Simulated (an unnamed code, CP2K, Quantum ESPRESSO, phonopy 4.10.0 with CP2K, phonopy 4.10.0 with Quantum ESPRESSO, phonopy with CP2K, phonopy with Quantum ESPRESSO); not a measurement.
**SiTe2 (P-3m1): converging finite-displacement phonons**

Wanted: convergence of finite-displacement phonons of SiTe2 (P-3m1).

Main program and level: Quantum ESPRESSO 7.5; DFT LDA, plane waves, GBRV ultrasoft pseudopotentials (first level).

## (1) The structure

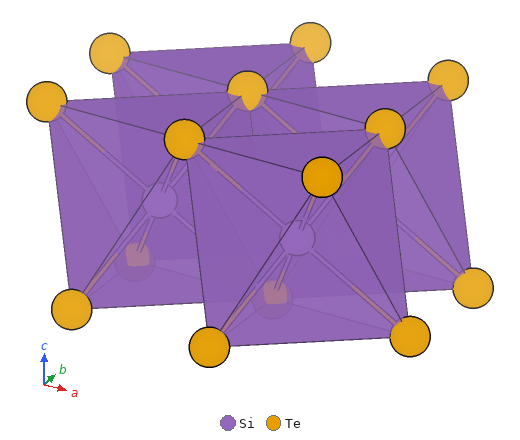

The cell as given, slightly off an axis (silicon purple, tellurium orange). Some periodic images of atoms are drawn too.

The cell holds 3 atoms: 1 Si and 2 Te. Cell: a = 3.680 Å, b = 3.680 Å, c = 20.000 Å, α = 90.0°, β = 90.0°, γ = 120.0°. Vacuum lies along c.

## (2) A probe with smearing

A cheap run with smearing and empty bands tells whether the crystal has a gap, which sets the smearing width and the k meshes later on.

This step: DFT LDA, scalar-relativistic, plane waves, PAW; PAW set soft_1 (unnamed code).

input.yaml

```yaml
crystal:
  lattice:
    - [3.68, 0.0, 0.0]
    - [-1.84, 3.18697, 0.0]
    - [0.0, 0.0, 20.0]
  atoms:
    - { symbol: Si, position: [0.0, 0.0, 0.5] }
    - { symbol: Te, position: [0.333333, 0.666667, 0.5828] }
    - { symbol: Te, position: [0.666667, 0.333333, 0.4172] }
kpoints:
  mp_grid: { grid: [6, 6, 1] }
hamiltonian:
  xc: lda
  pseudopotentials: { kind: paw, paw: { folder: soft_1 }, xc_functional: pbe }
scf:
  occupations: { method: gaussian, width: 0.1 }
output:
  forces: true
  stress: true
  eigenvalues: true
```

Launch:

```bash
$ dft run input.yaml --threads 4 --pin off --max-ram 9216MiB --backend cpu --events-out ev --progress --plain --runs-dir out
```

Numbers of over 12 decimals in the logs are rounded to 6 here.

The program printed:

```text
Warning: the atoms were moved onto the symmetric positions of the space group found under crystal.symmetry.tolerance 1.0e-5 (fractional; no operation is sought that the atoms, as they stand in a round, miss by more than twice it, and no atom is moved by as much as it), and the run uses the moved positions. Before a round's move an operation carried an atom to 3.68e-6 Å from where it should land, the largest such dist [...]
Engine: dft, aarch64-unknown-linux-gnu
Pseudopotentials: kind: paw
Pseudopotential: Si, paw, valence charge 4, recommended cutoff 420 eV (normal), soft_1/Si.paw
Pseudopotential: Te, paw, valence charge 16, recommended cutoff 420 eV (normal), soft_1/Te.paw
Functional definition: SPW92
  exchange = slater_x
  correlation = pw_c
Crystal: 3 atoms, lattice volume = 234.561 Å³
Basis set: ecut = 420 eV, 4603 PW (Γ)
[...]
E_core_change = 1.441615  (= ΣΔE_core)
  E_smearing   = -0.007729  (= −TS)
  E_closure    = 0.000000  (closes the sum)
  Σ components = -14262.972008   (vs F -14262.972008, Δ=0.00e0)
--- Forces (eV/Å), atoms counted from 1 ---
  atom   1  Si    -0.00000000    -0.00000000     0.00000000
  atom   2  Te    -0.00000000    -0.00000000    -0.25965274
  atom   3  Te     0.00000000     0.00000000     0.25965274
  max |Σ_I F_I| component: 2.31e-18 eV/Å
--- Stress (GPa, compression-positive) ---
        0.121353      -0.000000      -0.000000
       -0.000000       0.121353       0.000000
       -0.000000       0.000000      -0.586799
  P = ⅓ Tr σ = -0.1147 GPa (-1.147 kbar)
--- Band table (eV; the first three rows and the last of 7) ---
  k-point 0: bands = [... 14 lower, -0.4757, -0.4757, 0.0747, 0.0747, 1.4331, 3.2605, 3.2709, 3.2709]
  k-point 1: bands = [... 14 lower, -2.3339, -1.5772, -1.4834, 0.1615, 1.6165, 3.0417, 3.7563, 4.2002]
  k-point 2: bands = [... 14 lower, -3.5955, -2.4566, -1.7314, -0.4181, -0.0937, 3.1825, 3.3547, 4.2808]
  k-point 6: bands = [... 14 lower, -4.8637, -4.7786, -1.8538, -1.8538, 0.1649, 3.6703, 3.6703, 4.2131]
[key lines of the parts left out:]
SCF converged after 7 iterations
Free energy (F): -14262.972008 eV
Fermi energy:    -0.032247 eV
```

Wall time 1.9 s (4 threads of Arm Neoverse V1, shared host); peak memory 0.49 GiB.

Worked out from the results:

- gap on the k-mesh: 0 eV
- area per atom: 3.909 Å²

No gap opens on this mesh, so smearing is kept.

## (3) Relaxing the cell, Quantum ESPRESSO LDA

A level has its own equilibrium cell, which is sought here; levels that aren't relaxed below take the first one's cell. Plane waves with GBRV ultrasoft potentials: the basis doesn't move with the atoms and converges with the cutoff.

This step: DFT LDA, plane waves, GBRV ultrasoft pseudopotentials (Quantum ESPRESSO 7.5).

relax.py

```python
import os
import numpy as np
from ase.io import read, write
from ase.calculators.espresso import Espresso, EspressoProfile
from ase.constraints import FixSymmetry
from ase.optimize import BFGS
from ase.filters import FrechetCellFilter

def calculator(label):
    return Espresso(profile=EspressoProfile(command='mpirun -n 4 pw.x -nk 4', pseudo_dir=os.path.abspath('pseudo')), directory=label,
                    pseudopotentials={'Si': 'Si.upf', 'Te': 'Te.upf'}, kpts=(15, 15, 1),
                    input_data=dict(ecutwfc=54.0, ecutrho=324.0, occupations='smearing', smearing='fd', degauss=0.00735, conv_thr=1e-10,
                                    mixing_beta=0.7, electron_maxstep=200, tprnfor=True, tstress=True, disk_io='none'))

atoms = read('POSCAR')
atoms.set_constraint(FixSymmetry(atoms, symprec=1e-3))
atoms.calc = calculator('relax')
opt = BFGS(FrechetCellFilter(atoms, mask=[1, 1, 0, 0, 0, 1]), trajectory='relax.traj')
if not opt.run(fmax=0.002, steps=80):
    raise RuntimeError('relaxation not converged')
print('cell', atoms.cell.cellpar().round(4), 'volume per atom', round(atoms.get_volume() / len(atoms), 4))
```

POSCAR

```
Si Te
 1.0000000000000000
     3.6800000000000002    0.0000000000000000    0.0000000000000000
    -1.8400000000000001    3.1869700000000001    0.0000000000000000
     0.0000000000000000    0.0000000000000000   20.0000000000000000
 Si  Te 
   1   2
Direct
  0.0000000000000000  0.0000000000000000  0.5000000000000000
  0.3333329999999999  0.6666669999999999  0.5828000000000000
  0.6666670000000000  0.3333330000000000  0.4172000000000001
```

Launch:

```bash
$ python relax.py
```

The program printed:

```text
[clock times left out]
Step          Energy          fmax
BFGS:    0     -853.001510        0.315189
BFGS:    1     -853.005128        0.281549
BFGS:    2     -853.020850        0.059718
BFGS:    3     -853.021061        0.053024
BFGS:    4     -853.021281        0.033673
BFGS:    5     -853.021390        0.008433
BFGS:    6     -853.021414        0.002543
BFGS:    7     -853.021414        0.000323
cell [  3.7207   3.7207  20.      90.      90.     120.    ] volume per atom 79.928
```

Step by step:

| step | energy less that of the first step (eV) | largest force (eV/Å) | volume (Å³) |
| --- | --- | --- | --- |
| 1 | 0.0000 | 0.3152 | 234.56 |
| 2 | -0.0036 | 0.2815 | 234.97 |
| 3 | -0.0193 | 0.0597 | 239.05 |
| 4 | -0.0196 | 0.0312 | 238.97 |
| 5 | -0.0198 | 0.0060 | 239.18 |
| 6 | -0.0199 | 0.0057 | 239.59 |
| 7 | -0.0199 | 0.0025 | 239.76 |
| 8 | -0.0199 | 0.0003 | 239.78 |

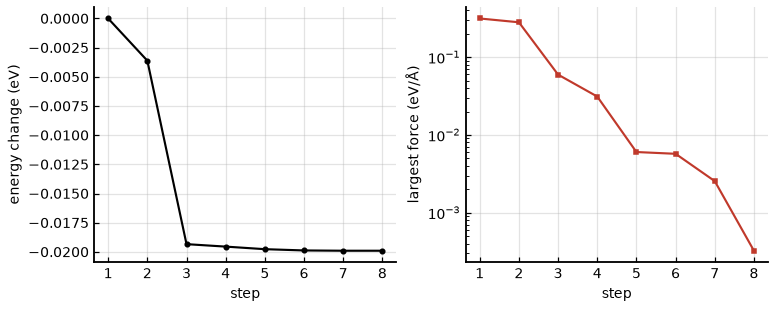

Energy and largest force along the relaxation.

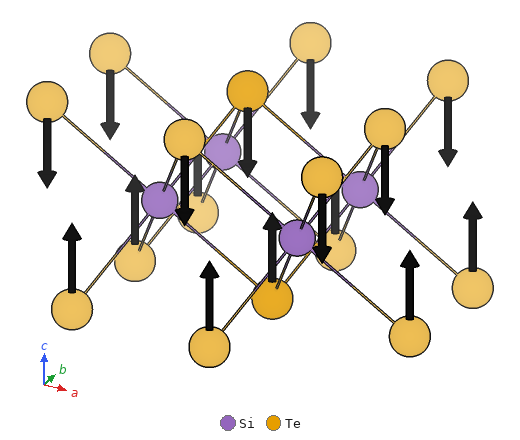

Displacements in the relaxation, exaggerated, measured against the changing cell; the longest in the cell stands for 0.04 Å. Some periodic images of atoms are drawn too.

| cell as run | before | after | change |
| --- | --- | --- | --- |
| a (Å) | 3.680 | 3.721 | +1.1 % |
| b (Å) | 3.680 | 3.721 | +1.1 % |

The atoms that moved most (Å, along periodic axes as changes of fractional coordinates times the final cell, across vacuum about the mean position):

| atom | dx | dy | dz | length |
| --- | --- | --- | --- | --- |
| Te3 | 0.000 | 0.000 | 0.043 | 0.043 |
| Te2 | 0.000 | 0.000 | -0.043 | 0.043 |

Final coordinates:

```cif
data_structure
_symmetry_space_group_name_H-M 'P 1'
_symmetry_Int_Tables_number 1
_cell_length_a 3.7207
_cell_length_b 3.7207
_cell_length_c 20.0000
_cell_angle_alpha 90.000
_cell_angle_beta 90.000
_cell_angle_gamma 120.000
_cell_volume 239.78
loop_
_atom_site_label
_atom_site_type_symbol
_atom_site_fract_x
_atom_site_fract_y
_atom_site_fract_z
_atom_site_occupancy
Si1 Si 0.00000 0.00000 0.50000 1
Te2 Te 0.33333 0.66667 0.58067 1
Te3 Te 0.66667 0.33333 0.41933 1
```

Numbers from this step:

```yaml
area_per_atom: 3.996 Å²
```

The cutoff is raised for this step, since the stress converges more slowly than the forces and a low one would shrink the cell.

## (4) Displaced cells, Quantum ESPRESSO LDA (own cell)

At the zone centre all cells move alike, so single atoms of the unit cell are moved, by 0.02 Å along the few directions that symmetry leaves unlike. A plane-wave run of another program serves as the yardstick of the series.

forces.py

```python
import os
import numpy as np
from ase.io import read, write
from ase.calculators.espresso import Espresso, EspressoProfile
from glob import glob

def calculator(label):
    return Espresso(profile=EspressoProfile(command='mpirun -n 4 pw.x -nk 4', pseudo_dir=os.path.abspath('pseudo')), directory=label,
                    pseudopotentials={'Si': 'Si.upf', 'Te': 'Te.upf'}, kpts=(15, 15, 1),
                    input_data=dict(ecutwfc=40.0, ecutrho=240.0, occupations='smearing', smearing='fd', degauss=0.00735, conv_thr=1e-10,
                                    mixing_beta=0.7, electron_maxstep=200, tprnfor=True, tstress=False, disk_io='none'))

forces = []
for name in sorted(glob('POSCAR-*')):
    atoms = read(name, format='vasp')
    atoms.calc = calculator(name.replace('POSCAR', 'disp'))
    forces.append(atoms.get_forces())
    print(name, 'energy', round(atoms.get_potential_energy(), 6), 'eV  largest force', round(float(abs(forces[-1]).max()), 5), 'eV/A', flush=True)
np.save('forces.npy', np.array(forces))
```

POSCAR

```
Si Te
 1.0000000000000000
     3.7207442010486935    0.0000000000000000    0.0000000000000000
    -1.8603721005243468    3.2222589990918045    0.0000000000000000
     0.0000000000000000    0.0000000000000000   20.0000000000000000
 Si  Te 
   1   2
Direct
  0.0000000000000000  0.0000000000000000  0.5000000000000000
  0.3333333333333333  0.6666666666666666  0.5806704000000000
  0.6666666666666665  0.3333333333333333  0.4193296000000000
```

displace.py

```python
import phonopy
from phonopy.interface.calculator import read_crystal_structure, write_supercells_with_displacements

cell, info = read_crystal_structure('POSCAR', interface_mode='vasp')
ph = phonopy.Phonopy(cell, supercell_matrix=[1, 1, 1], primitive_matrix='P')
ph.generate_displacements(distance=0.02, is_diagonal=False)
write_supercells_with_displacements('vasp', ph.supercell, ph.supercells_with_displacements)
ph.save('phonopy_disp.yaml')
print(len(ph.supercells_with_displacements), 'displaced supercells of', len(ph.supercell), 'atoms')
```

Launch:

```bash
$ python displace.py
$ python forces.py
```

The program printed:

```text
POSCAR-001 energy -853.019958 eV  largest force 0.08431 eV/A
POSCAR-002 energy -853.019054 eV  largest force 0.17458 eV/A
POSCAR-003 energy -853.020196 eV  largest force 0.05461 eV/A
POSCAR-004 energy -853.019309 eV  largest force 0.14241 eV/A
POSCAR-005 energy -853.019234 eV  largest force 0.15054 eV/A
```

The largest force components lie between 0.055 and 0.17 eV/Å. The forces are taken at 40 Ry, well under the cutoff of the relaxation, so they carry a larger basis error.

## (5) Force constants by phonopy, Quantum ESPRESSO LDA (own cell)

Forces over shifts give the constants, symmetry fills in the rest, and the drift of the forces is removed so that the acoustic modes vanish at Γ.

phonons.py

```python
import numpy as np
import phonopy

ph = phonopy.load('phonopy_disp.yaml', produce_fc=False, is_nac=False)
f = np.load('forces.npy')
ph.forces = f - f.mean(axis=1, keepdims=True)
ph.produce_force_constants()
ph.symmetrize_force_constants()
ph.run_qpoints([[0, 0, 0]])
print('THz', np.round(ph.qpoints.frequencies[0], 3))
ph.set_irreps([0, 0, 0], degeneracy_tolerance=0.05)
ph.show_irreps()
```

Launch:

```bash
$ python phonons.py
```

The program printed:

```text
THz [-0.    -0.     0.     2.536  2.536  4.44   6.379  6.379  9.179]

-------------------------------
  Irreducible representations
-------------------------------
q-point: [0. 0. 0.]
Point group: -3m
Point group at q-point: -3m

Original rotation matrices:

     1         2         3         4         5         6
 --------  --------  --------  --------  --------  --------
  1  0  0  -1  0  0   0 -1  0   0  1  0  -1  1  0   1 -1  0
  0  1  0   0 -1  0   1 -1  0  -1  1  0  -1  0  0   1  0  0
  0  0  1   0  0 -1   0  0  1   0  0 -1   0  0  1   0  0 -1

     7         8         9        10        11        12
 --------  --------  --------  --------  --------  --------
  0  1  0   0 -1  0   1 -1  0  -1  1  0  -1  0  0   1  0  0
  1  0  0  -1  0  0   0 -1  0   0  1  0  -1  1  0   1 -1  0
  0  0 -1   0  0  1   0  0 -1   0  0  1   0  0 -1   0  0  1

Transformation matrix:

 1.000  0.000  0.000
 0.000  1.000  0.000
 0.000  0.000  1.000

Rotation matrices after transformation matrix:

     E         i        C3        S6        C3        S6
 --------  --------  --------  --------  --------  --------
  1  0  0  -1  0  0   0 -1  0   0  1  0  -1  1  0   1 -1  0
  0  1  0   0 -1  0   1 -1  0  -1  1  0  -1  0  0   1  0  0
  0  0  1   0  0 -1   0  0  1   0  0 -1   0  0  1   0  0 -1

    C2'       sgd       C2'       sgd       C2'       sgd
 --------  --------  --------  --------  --------  --------
  0  1  0   0 -1  0   1 -1  0  -1  1  0  -1  0  0   1  0  0
  1  0  0  -1  0  0   0 -1  0   0  1  0  -1  1  0   1 -1  0
  0  0 -1   0  0  1   0  0 -1   0  0  1   0  0 -1   0  0  1

Character table:

  1 (  -0.000): Not found. Try adjusting tolerance value in IRREPS.
    ( 3,   0.0) ( 3, 180.0) ( 0,   0.0) ( 0,   0.0) ( 0,   0.0) ( 0,   0.0)
    ( 1, 180.0) ( 1,   0.0) ( 1, 180.0) ( 1,   0.0) ( 1, 180.0) ( 1,   0.0)

  4 (   2.536): Eg
    ( 2,   0.0) ( 2,   0.0) ( 1, 180.0) ( 1, 180.0) ( 1, 180.0) ( 1, 180.0)
    ( 0,   0.0) ( 0,   0.0) ( 0,   0.0) ( 0,   0.0) ( 0,   0.0) ( 0,   0.0)

  6 (   4.440): A1g
    ( 1,   0.0) ( 1,   0.0) ( 1,   0.0) ( 1,   0.0) ( 1,   0.0) ( 1,   0.0)
    ( 1,   0.0) ( 1,   0.0) ( 1,   0.0) ( 1,   0.0) ( 1,   0.0) ( 1,   0.0)

  7 (   6.379): Eu
    ( 2,   0.0) ( 2, 180.0) ( 1, 180.0) ( 1,   0.0) ( 1, 180.0) ( 1,   0.0)
    ( 0,   0.0) ( 0,   0.0) ( 0,   0.0) ( 0,   0.0) ( 0,   0.0) ( 0,   0.0)

  9 (   9.179): A2u
    ( 1,   0.0) ( 1, 180.0) ( 1,   0.0) ( 1, 180.0) ( 1,   0.0) ( 1, 180.0)
    ( 1, 180.0) ( 1,   0.0) ( 1, 180.0) ( 1,   0.0) ( 1, 180.0) ( 1,   0.0)
```

Numbers from this step:

| Item | Value |
| --- | --- |
| highest optical zone-centre mode (no LO-TO term) | 306.2 cm⁻¹ |
| lowest optical zone-centre mode | 84.59 cm⁻¹ |

No LO-TO term; unit eigenvectors of the mass-weighted matrix. Modes at Γ, with each element's share of the kinetic energy:

| mode | frequency (cm⁻¹) | Si % | Te % |
| --- | --- | --- | --- |
| 1 | 0.0 | 10 | 90 |
| 2 | 0.0 | 10 | 90 |
| 3 | 0.0 | 10 | 90 |
| 4 | 84.6 | 0 | 100 |
| 5 | 84.6 | 0 | 100 |
| 6 | 148.1 | 0 | 100 |
| 7 | 212.8 | 90 | 10 |
| 8 | 212.8 | 90 | 10 |
| 9 | 306.2 | 90 | 10 |

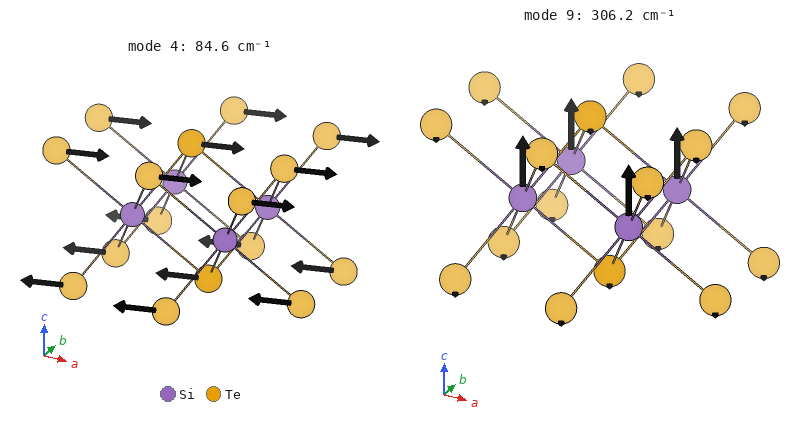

Displacement patterns of modes 4 and 9 at Γ; arrows are exaggerated. Some periodic images of atoms are drawn too.

The lowest optical mode at Γ lies at 85 cm⁻¹.

## (6) Forces on displaced atoms, k mesh 20×20×1

Forces are sums over the zone, so the k mesh is scanned at a fixed cell. Gaussian orbitals (DZVP-MOLOPT-SR-GTH) carry the states and a plane-wave grid the density; both limit the forces.

This step: DFT LDA, Gaussian and plane waves, DZVP-MOLOPT-SR-GTH basis, GTH pseudopotentials (CP2K 2026.2).

forces.py

```python
import os
import numpy as np
from ase.io import read, write
from ase.units import Rydberg
from ase.calculators.cp2k import CP2K
from glob import glob

INP = '''&FORCE_EVAL
 &DFT
  &XC
   &XC_FUNCTIONAL PADE
   &END
  &END
  &MGRID
   REL_CUTOFF 60
  &END
  &QS
   EPS_DEFAULT 1E-12
  &END
  &KPOINTS
   SCHEME MONKHORST-PACK 20 20 1
   GAMMA_CENTERED T
  &END
  &SCF
   EPS_SCF 2E-8
   SCF_GUESS ATOMIC
   ADDED_MOS 8
   &DIAGONALIZATION
   &END
   &MIXING
    METHOD BROYDEN_MIXING
    ALPHA 0.2
    NBUFFER 10
   &END
   &SMEAR
    METHOD FERMI_DIRAC
    ELECTRONIC_TEMPERATURE 1160
   &END
  &END
 &END
&END'''

def calculator(label):
    return CP2K(command='mpirun -n 4 cp2k.psmp -s', label=label, xc=None, basis_set='DZVP-MOLOPT-SR-GTH', basis_set_file='BASIS_MOLOPT',
                potential_file='GTH_POTENTIALS', pseudo_potential='GTH-PADE', cutoff=800 * Rydberg, max_scf=200,
                stress_tensor=False, print_level='MEDIUM', inp=INP)

forces = []
for name in sorted(glob('POSCAR-*')):
    atoms = read(name, format='vasp')
    atoms.calc = calculator(name.replace('POSCAR', 'disp'))
    forces.append(atoms.get_forces())
    print(name, 'energy', round(atoms.get_potential_energy(), 6), 'eV  largest force', round(float(abs(forces[-1]).max()), 5), 'eV/A', flush=True)
    atoms.calc.close()
np.save('forces.npy', np.array(forces))
```

POSCAR is that of step 4.

displace.py is that of step 4.

Launch:

```bash
$ python displace.py
$ python forces.py
```

The program printed:

```text
POSCAR-001 energy -555.531674 eV  largest force 0.08381 eV/A
POSCAR-002 energy -555.530731 eV  largest force 0.17823 eV/A
POSCAR-003 energy -555.53196 eV  largest force 0.05517 eV/A
POSCAR-004 energy -555.531579 eV  largest force 0.11838 eV/A
POSCAR-005 energy -555.530459 eV  largest force 0.18009 eV/A
```

The largest force components lie between 0.055 and 0.18 eV/Å.

## (7) Force constants by phonopy, k mesh 20×20×1

phonons.py is that of step 5.

Launch:

```bash
$ python phonons.py
```

The program printed:

```text
THz [-0.    -0.     0.     2.561  2.561  4.479  6.361  6.361  9.276]

-------------------------------
  Irreducible representations
-------------------------------
q-point: [0. 0. 0.]
Point group: -3m
Point group at q-point: -3m

Original rotation matrices:

     1         2         3         4         5         6
 --------  --------  --------  --------  --------  --------
  1  0  0  -1  0  0   0 -1  0   0  1  0  -1  1  0   1 -1  0
  0  1  0   0 -1  0   1 -1  0  -1  1  0  -1  0  0   1  0  0
  0  0  1   0  0 -1   0  0  1   0  0 -1   0  0  1   0  0 -1

     7         8         9        10        11        12
 --------  --------  --------  --------  --------  --------
[...]
Transformation matrix:

 1.000  0.000  0.000
 0.000  1.000  0.000
 0.000  0.000  1.000

Rotation matrices after transformation matrix:

     E         i        C3        S6        C3        S6
 --------  --------  --------  --------  --------  --------
[...]
C2'       sgd       C2'       sgd       C2'       sgd
 --------  --------  --------  --------  --------  --------
[...]
1  0  0  -1  0  0   0 -1  0   0  1  0  -1  1  0   1 -1  0
  0  0 -1   0  0  1   0  0 -1   0  0  1   0  0 -1   0  0  1

Character table:

  1 (  -0.000): Not found. Try adjusting tolerance value in IRREPS.
    ( 3,   0.0) ( 3, 180.0) ( 0,   0.0) ( 0,   0.0) ( 0,   0.0) ( 0,   0.0)
    ( 1, 180.0) ( 1,   0.0) ( 1, 180.0) ( 1,   0.0) ( 1, 180.0) ( 1,   0.0)

  4 (   2.561): Eg
    ( 2,   0.0) ( 2,   0.0) ( 1, 180.0) ( 1, 180.0) ( 1, 180.0) ( 1, 180.0)
[...]
6 (   4.479): A1g
[...]
7 (   6.361): Eu
[...]
9 (   9.276): A2u
    ( 1,   0.0) ( 1, 180.0) ( 1,   0.0) ( 1, 180.0) ( 1,   0.0) ( 1, 180.0)
    ( 1, 180.0) ( 1,   0.0) ( 1, 180.0) ( 1,   0.0) ( 1, 180.0) ( 1,   0.0)
```

The highest optical mode goes from 306 cm⁻¹ in the first run to 309 cm⁻¹ in the same cell.

## (8) Side by side: Quantum ESPRESSO LDA GBRV ultrasoft 40 (own cell) and CP2K LDA DZVP-MOLOPT-SR-GTH 800, k 20x20x1

Modes are matched by rank at each shared wavevector, so modes of unlike symmetry can be paired where their order differs.

Worked out from the results:

```yaml
root_mean_square_difference: 1.54 cm⁻¹
largest_difference: 3.22 cm⁻¹
```

Mode numbers are those of the first run; the acoustic modes at Γ are left out. Frequencies side by side, by row:

| q (reciprocal lattice) | mode | Quantum ESPRESSO LDA GBRV ultrasoft 40 (own cell) (cm⁻¹) | CP2K LDA DZVP-MOLOPT-SR-GTH 800, k 20x20x1 (cm⁻¹) |
| --- | --- | --- | --- |
| 0 0 0 | 4 | 84.59 | 85.43 |
| 0 0 0 | 5 | 84.59 | 85.43 |
| 0 0 0 | 6 | 148.1 | 149.4 |
| 0 0 0 | 7 | 212.8 | 212.2 |
| 0 0 0 | 8 | 212.8 | 212.2 |
| 0 0 0 | 9 | 306.2 | 309.4 |

The largest difference on the solved modes is 3.2 cm⁻¹, 1.1 % of the first level's highest frequency, between 306 and 309 cm⁻¹ as paired by rank.

## (9) Forces on displaced atoms, k mesh 5×5×1

Edit forces.py of step 6 so:

```diff
@@ -20,3 +20,3 @@
   &KPOINTS
-   SCHEME MONKHORST-PACK 20 20 1
+   SCHEME MONKHORST-PACK 5 5 1
    GAMMA_CENTERED T
```

POSCAR is that of step 6.

displace.py is that of step 6.

Launch:

```bash
$ python displace.py
$ python forces.py
```

The program printed:

```text
POSCAR-001 energy -555.552146 eV  largest force 0.13826 eV/A
POSCAR-002 energy -555.55159 eV  largest force 0.19976 eV/A
POSCAR-003 energy -555.552154 eV  largest force 0.13879 eV/A
POSCAR-004 energy -555.554235 eV  largest force 0.066 eV/A
POSCAR-005 energy -555.548745 eV  largest force 0.26978 eV/A
```

Hardware: 4 MPI ranks.

The largest force components lie between 0.066 and 0.27 eV/Å.

(Continued in part 2 of 2.)

[Host names and launcher messages were left out of these logs when they were recorded.]

[Logs are printed without paths, hosts, clocks, repeated set-up lines and the standing remarks that a program may print on its own settings, such as how far it seeks lower states.]

[Hosts, paths, dates, database ids (printed as entryN), source tags and the programs' standing remarks are cut or masked in the printed files.]
